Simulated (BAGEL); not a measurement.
# BCl2F (dichlorofluoroborane) at FCI/STO-3G (density fitting with cc-pvqz-jkfit)

Aim: the vertical singlet–triplet gap of BCl2F (dichlorofluoroborane) at FCI/STO-3G (density fitting with cc-pvqz-jkfit), from 2 runs. 

Program for the calculation: BAGEL 1.2.2.

2 further runs of the same task are left out: 2 set aside as unsound or not needed.

**1. Starting point**

The species is BCl2F (4 atoms), meant as a singlet with charge 0. As SMILES, `FB(Cl)Cl`. The coordinates come from a PBE0-D4/def2-TZVP relaxation.

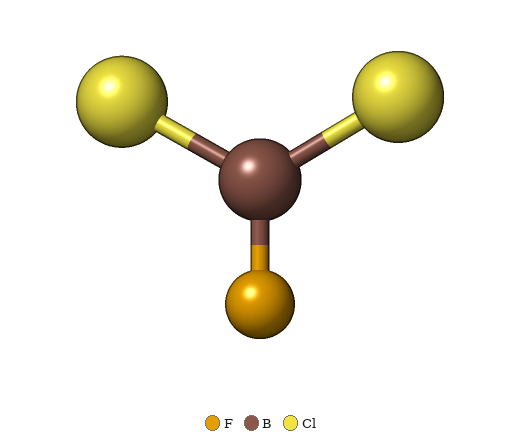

The structure, seen from a chosen angle (fluorine amber, boron brown, chlorine yellow).

**2. The energy at FCI/STO-3G (density fitting with cc-pvqz-jkfit)**

input.json

```json
{ "bagel" : [

{
  "title" : "molecule",
  "basis" : "sto-3g",
  "df_basis" : "cc-pvqz-jkfit",
  "angstrom" : "true",
  "geometry" : [
    { "atom" : "F", "xyz" : [       0.114370,      -1.165320,      -0.781190 ] },
    { "atom" : "B", "xyz" : [       0.007910,      -0.080610,      -0.054040 ] },
    { "atom" : "Cl", "xyz" : [      -1.549540,       0.373780,       0.571420 ] },
    { "atom" : "Cl", "xyz" : [       1.427260,       0.872140,       0.263810 ] }
  ]
},

{ "title" : "hf" },

{ "title" : "fci", "nstate" : 1, "ncore" : 12 }

]}
```

On the command line:

```sh
$ BAGEL_NUM_THREADS=1 BAGEL input.json > input.out
```

Output:

```text
* using 1 threads per process

  ===============================================================
  ===============================================================

  *** Geometry ***

  { "atom" : "F", "xyz" : [      0.216128,     -2.202136,     -1.476235 ] },
  { "atom" : "B", "xyz" : [      0.014948,     -0.152331,     -0.102121 ] },
  { "atom" : "Cl", "xyz" : [     -2.928206,      0.706342,      1.079827 ] },
  { "atom" : "Cl", "xyz" : [      2.697131,      1.648106,      0.498529 ] },

  Number of auxiliary basis functions:      508

  Since a DF basis is specified, we compute 2- and 3-index integrals:
    o Being stored without compression. Storage requirement is 0.003 GB

  Number of basis functions:       28
  Number of electrons      :       48

    * METHOD: MOLECULE                             0.14

  *** RHF ***

  === Nuclear Repulsion ===
   181.6690727857

      * DIIS with orbital gradients will be used.

  === RHF iteration (sto-3g) ===
      0      -1031.59395729          0.02068493           0.02
      1      -1031.70382681          0.00675549           0.02
      2      -1031.71371687          0.00070067           0.02
[... 7 lines of this table left out ...]
     10      -1031.71392433          0.00000000           0.02
    * SCF iteration converged.

    * Permanent dipole moment:
           (   -0.039259,     0.400043,     0.268183) a.u.

    * METHOD: HF                                   0.22

  ---------------------------
        FCI calculation
  ---------------------------

  Performs exactly the same way as Knowles & Handy 1984 CPL

  o alpha-beta strings
      length:          3640
  o size of the space
      determinant space:  3312400
      spin-adapted space: 866320

  o single displacement lists (alpha)
      length:        109200
  o single displacement lists (beta)
      length:        109200

     guess   0:   closed 111111111111....     open ................

  === FCI iteration ===

      0  0     -1031.71392433     2.27e-04      8.20
      1  0     -1031.79289373     1.09e-04      8.14
      2  0     -1031.80571848     4.55e-05      8.46
[... 14 lines of this table left out ...]
     17  0 *   -1031.80817262     6.79e-11      7.54

     * ci vector, state   0, <S^2> = 0.0000
       222222222222....     0.9679155595
       22222.2222222...    -0.0646601652
       22222a222222b...    -0.0554202798
       22222b222222a...    -0.0554202798

    * METHOD: FCI                                150.06

  ===============================================================
```

Run time: 2.5 min. Hardware: 1 thread of Arm Neoverse V2, shared host; peak memory 7.8 GiB.

**3. The triplet, same level**

fci.json

```json
{ "bagel" : [

{
  "title" : "molecule",
  "basis" : "sto-3g",
  "df_basis" : "cc-pvqz-jkfit",
  "angstrom" : true,
  "geometry" : [
    { "atom" : "F", "xyz" : [    0.114370,   -1.165320,   -0.781190 ] },
    { "atom" : "B", "xyz" : [    0.007910,   -0.080610,   -0.054040 ] },
    { "atom" : "Cl", "xyz" : [   -1.549540,    0.373780,    0.571420 ] },
    { "atom" : "Cl", "xyz" : [    1.427260,    0.872140,    0.263810 ] }
  ]
},
{
  "title" : "hf"
},
{
  "title" : "fci",
  "nstate" : 1,
  "ncore" : 12,
  "nspin" : 2
}

]}
```

On the command line:

```sh
$ BAGEL_NUM_THREADS=1 BAGEL fci.json > fci.out
```

Output:

```text
* using 1 threads per process

  ===============================================================
  ===============================================================

  *** Geometry ***

  { "atom" : "F", "xyz" : [      0.216128,     -2.202136,     -1.476235 ] },
  { "atom" : "B", "xyz" : [      0.014948,     -0.152331,     -0.102121 ] },
  { "atom" : "Cl", "xyz" : [     -2.928206,      0.706342,      1.079827 ] },
  { "atom" : "Cl", "xyz" : [      2.697131,      1.648106,      0.498529 ] },

  Number of auxiliary basis functions:      508

  Since a DF basis is specified, we compute 2- and 3-index integrals:
    o Being stored without compression. Storage requirement is 0.003 GB

  Number of basis functions:       28
  Number of electrons      :       48

    * METHOD: MOLECULE                             0.14

  *** RHF ***

  === Nuclear Repulsion ===
   181.6690727857

[... 8 lines left out ...]
    * SCF iteration converged.
[... 1 line left out ...]
    * Permanent dipole moment:
[... 43 lines left out ...]
     * ci vector, state   0, <S^2> = 2.0000
       2222222a2222a...    -0.8607458491
       2222a2222222a...    -0.3900978659
       22222222222aa...    -0.0899106257
       2222aa2222222...    -0.0891873018
       22222a2a22222...     0.0854622477
       2222a22b2222a.a.    -0.0628103113
       222aa2222222a..b     0.0585497026
       222ba2222222a..a     0.0563054929
       2222a2222b22a..a    -0.0532941895
       2222a2b22222a..a     0.0524843027
       222a222a2222a..b     0.0518647275

    * METHOD: FCI                                158.99

  ===============================================================
```

It took 2.7 min on 1 thread of Arm Neoverse V2, shared host; peak memory 5.9 GiB.

**4. Outcome**

Level: FCI/STO-3G (density fitting with cc-pvqz-jkfit), 12 core orbitals frozen.

| quantity | value |
| --- | --- |
| singlet: total energy | -1031.80817 Eh |
| triplet: total energy | -1031.50906 Eh |
| vertical energy of the triplet above the singlet | 8.139 eV |

**Reading.** At this shape the triplet lies 8.14 eV (785 kJ/mol) above the singlet. In a minimal basis such a difference can be off by several eV, whatever the method.
